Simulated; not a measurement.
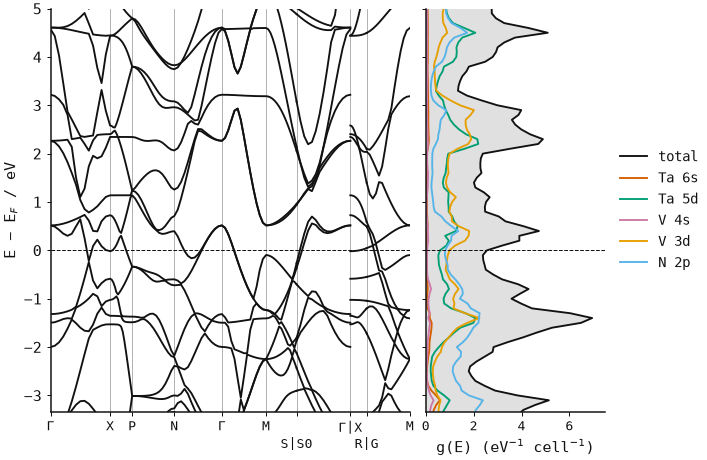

Band structure and density of states. Energies are counted from the Fermi level. The partial curves are projected on Löwdin-orthogonalised atomic shells.

Question: Which Bravais lattice do the labels of the path belong to?

Answer: A body-centred tetragonal lattice: the path Γ–X–P–N–Γ–M–S|S0–Γ|X–R|G–M runs through the special points of its Brillouin zone.

Structure: TaVN₂, space group I4/mmm (No. 139), 4 atoms in the cell.

DFT PBE, scalar-relativistic, plane waves, PAW, no spin polarisation, 16×16×16 k mesh, 420 eV cutoff, Gaussian smearing of 0.1 eV.

Question: Does this material conduct, going by its bands?

Answer: A metal: 2 bands cross the Fermi level along this path.

The run has no spin polarisation, so a magnetic state may lie lower. The structure is an invented one, so it need not be a known or stable phase. Spin-orbit coupling is left out, which matters for Ta.

Cost: the PBE single point behind this (4 atoms in its input) took 1.8 min on one thread of Arm Neoverse V2, with a peak memory of 0.9 GiB. The host was shared, so the time is rough. The program was a development build.
